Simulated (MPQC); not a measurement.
# UB3LYP/pc-1-aug run of C2H3 (SMILES [CH]=C)

What is the vertical ionisation energy of C2H3 at UB3LYP/pc-1-aug? 

Program for the calculation: MPQC 2.3.1.

3 further runs of the same task are left out: 3 set aside as unsound or not needed.

### 1 Starting point

The species is C2H3 (5 atoms), meant as a doublet with charge 0. SMILES: `[CH]=C`. The coordinates come from a GFN2-xTB relaxation.

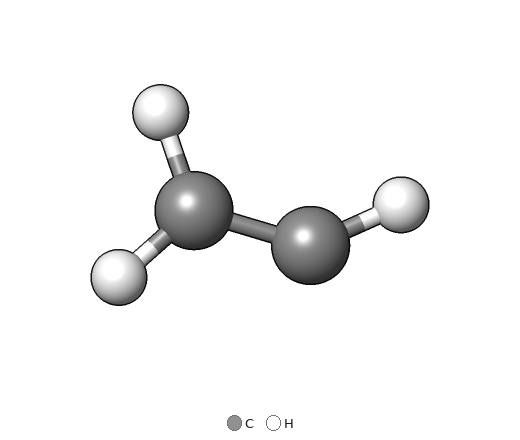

Viewed from a chosen angle; carbon grey, hydrogen white.

### 2 Energy and forces at UB3LYP/pc-1-aug

run.in reads:

```
% emacs should use -*- KeyVal -*- mode
molecule<Molecule>: (
   symmetry = c1
   unit = angstrom
   { atoms geometry } = {
      C  [ 0.488520      -0.426400       0.565940 ]
      C  [ -0.135750       0.376760      -0.223760 ]
      H  [ 0.488770      -1.456780       0.834720 ]
      H  [ -0.941450       0.075310      -0.899950 ]
      H  [ 0.099910       1.431120      -0.276960 ]
   }
)
basis<GaussianBasisSet>: (
   name = "pc-1-aug"
   molecule = $:molecule
)
mpqc: (
   checkpoint = no
   savestate = no
   restart = no
   do_energy = yes
   do_gradient = yes
   optimize = no
   mole<UKS>: (
      molecule = $:molecule
      basis = $:basis
      total_charge = 0
      multiplicity = 2
      memory = 1000000000
      print_evals = yes
      print_npa = yes
      maxiter = 100
      functional<StdDenFunctional>: ( name = "B3LYP" )
      integrator<RadialAngularIntegrator>: ( grid = coarse )
      guess_wavefunction<UHF>: (
         molecule = $:molecule
         total_charge = 0
         multiplicity = 2
         memory = 1000000000
         value_accuracy = 1e-3
         basis<GaussianBasisSet>: (
            name = "STO-3G"
            molecule = $:molecule
         )
      )
   )
)
```

On the command line:

```sh
$ mpqc -o run.out run.in
```

Log:

```text
MPQC: Massively Parallel Quantum Chemistry
[...]
      USCF::init: total charge = 0
[...]
      iter     1 energy =  -76.1867123360 delta = 4.25030e-01
[...]
  Integrated electron density error = -0.000196975710
  iter     1 energy =  -77.7833847262 delta = 7.44731e-02
  Integrated electron density error = -0.000265174986
  iter     2 energy =  -77.8840630357 delta = 1.79376e-02
[...]
  Integrated electron density error = -0.000032571279
  iter    22 energy =  -77.8950177906 delta = 3.45947e-08
  Integrated electron density error = -0.000032571328
  iter    23 energy =  -77.8950177906 delta = 1.54511e-08
  Integrated electron density error = -0.000032571342
  iter    24 energy =  -77.8950177906 delta = 1.10201e-08
[...]
  <S^2>      = 0.758864
  total scf energy =  -77.8950177906
[...]
  Integrated electron density error = -0.000032565874
  Total Gradient:
[...]
Value of the MolecularEnergy:  -77.8950177906
  Gradient of the MolecularEnergy:
      1   -0.0115535281
      2    0.0029167829
      3   -0.0116656289
      4    0.0118173654
      5   -0.0135931737
      6    0.0147087210
      7   -0.0000426792
      8    0.0149655888
      9   -0.0038361112
     10    0.0026465175
     11    0.0044352899
     12    0.0012272981
[...]
        symmetry = c1
[...]
        nbasis = 73
[...]
      nalpha = 8
      nbeta = 7
[...]
```

Wall time 85 s (1 thread of Intel Xeon at 2.50GHz (Skylake/Cascade Lake), shared host); peak memory 0.55 GiB.

### 3 The singlet cation at the same level

mol.in reads:

```
% emacs should use -*- KeyVal -*- mode
molecule<Molecule>: (
    symmetry = c1
    unit = angstrom
    { atoms geometry } = {
        C  [ 0.488520    -0.426400     0.565940 ]
        C  [ -0.135750     0.376760    -0.223760 ]
        H  [ 0.488770    -1.456780     0.834720 ]
        H  [ -0.941450     0.075310    -0.899950 ]
        H  [ 0.099910     1.431120    -0.276960 ]
    }
)
basis<GaussianBasisSet>: (
    name = "pc-1-aug"
    molecule = $:molecule
)
mpqc: (
    checkpoint = no
    savestate = no
    restart = no
    do_energy = yes
    do_gradient = yes
    optimize = no
    mole<UKS>: (
        molecule = $:molecule
        basis = $:basis
        total_charge = 1
        multiplicity = 1
        memory = 1000000000
        print_evals = yes
        print_npa = yes
        maxiter = 100
        functional<StdDenFunctional>: ( name = "B3LYP" )
        integrator<RadialAngularIntegrator>: ( grid = coarse )
        guess_wavefunction<UHF>: (
            molecule = $:molecule
            total_charge = 1
            multiplicity = 1
            memory = 1000000000
            value_accuracy = 1e-3
            basis<GaussianBasisSet>: (
                name = "STO-3G"
                molecule = $:molecule
            )
        )
    )
)
```

On the command line:

```sh
$ mpqc mol.in > mol.out
```

Log:

```text
MPQC: Massively Parallel Quantum Chemistry
[...]
      USCF::init: total charge = 1
[...]
      iter     1 energy =  -75.9292178261 delta = 4.05580e-01
[...]
  Integrated electron density error = -0.000162341309
  iter     1 energy =  -77.4622117540 delta = 7.01726e-02
  Integrated electron density error = -0.000159928648
  iter     2 energy =  -77.5363741723 delta = 1.67963e-02
[...]
  Integrated electron density error = 0.000000145606
  iter    24 energy =  -77.5423305977 delta = 1.30724e-08
  Integrated electron density error = 0.000000145603
  iter    25 energy =  -77.5423305977 delta = 1.19085e-08
  Integrated electron density error = 0.000000145603
  iter    26 energy =  -77.5423305977 delta = 1.01809e-08
[...]
  <S^2>      = -0.000000
  total scf energy =  -77.5423305977
[...]
  Integrated electron density error = 0.000000105660
  Total Gradient:
[...]
Value of the MolecularEnergy:  -77.5423305977
  Gradient of the MolecularEnergy:
      1    0.0734017710
      2   -0.0046916314
      3    0.0698011605
      4   -0.0491014583
      5   -0.0083439963
      6   -0.0436208975
      7   -0.0304442615
      8    0.0178142293
      9   -0.0331069130
     10    0.0072785481
     11    0.0130745366
     12    0.0034693495
[...]
        symmetry = c1
[...]
        nbasis = 73
[...]
      nalpha = 7
      nbeta = 7
[...]
```

Run time: 84 s. Hardware: 1 thread of Intel Xeon at 2.50GHz (Skylake/Cascade Lake), shared host; peak memory 0.55 GiB.

### 4 What came out

At UB3LYP/pc-1-aug:

```
                                          quantity         value
                        doublet C2H3: total energy  -77.89502 Eh
                                doublet C2H3: ⟨S²⟩         0.759
            doublet C2H3: largest force on an atom    1.196 eV/Å
                      singlet cation: total energy  -77.54233 Eh
          singlet cation: largest force on an atom    5.214 eV/Å
vertical ionisation energy (to the singlet cation)      9.597 eV
```

**Reading.** Removing an electron at fixed nuclei costs 9.60 eV (221 kcal/mol). The largest force (doublet C2H3) is 1.20 eV/Å: the shape isn't a stationary point for this species at this level. Only the singlet of the ionised species was computed; a triplet could lie lower.
